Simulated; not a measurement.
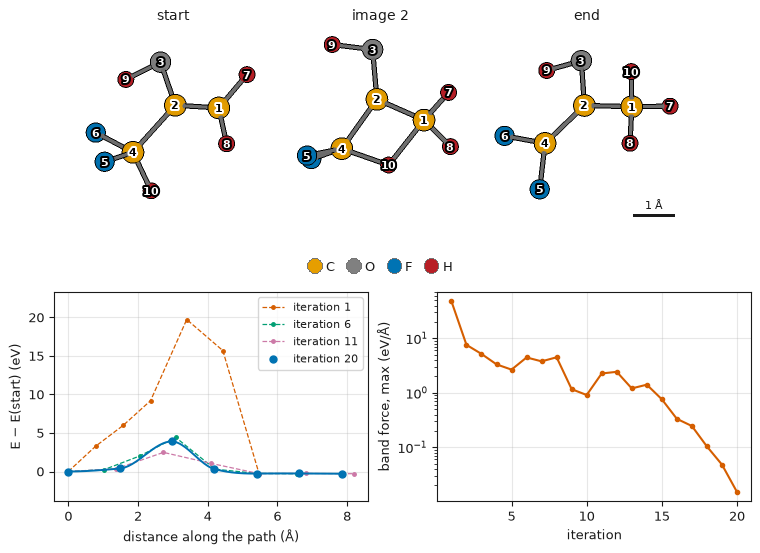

A nudged-elastic-band calculation for C$_{3}$H$_{4}$F$_{2}$O. Images are numbered from 0 (start) to 6 (end). The plot follows the band through its iterations. A ball-and-stick model, seen at a tilt.

The calculation used UKS r2SCANh-D4/STO-3G. Run with 5 movable images; climbing image; force threshold 0.03 eV/Å; iteration limit 49; starting path through a guess of the saddle point.

How did the profile develop, and is the result final?

The run is converged, with reservations. The band converged in 20 iterations. The largest component of the band force went from 48 to 0.015 eV/Å. The climbing image converged on the top of the path. Its vibrational analysis gives one imaginary mode (1829i cm⁻¹), as a transition state must have. The first iteration put the highest image at 19.73 eV. The highest point, image 2, lies 3.90 eV above the start and 4.18 eV above the end; the end is at −0.29 eV relative to the start.

Limits of the set-up: STO-3G is a minimal basis, so the numbers are rough.

The run took about 9 core-minutes on a shared host.
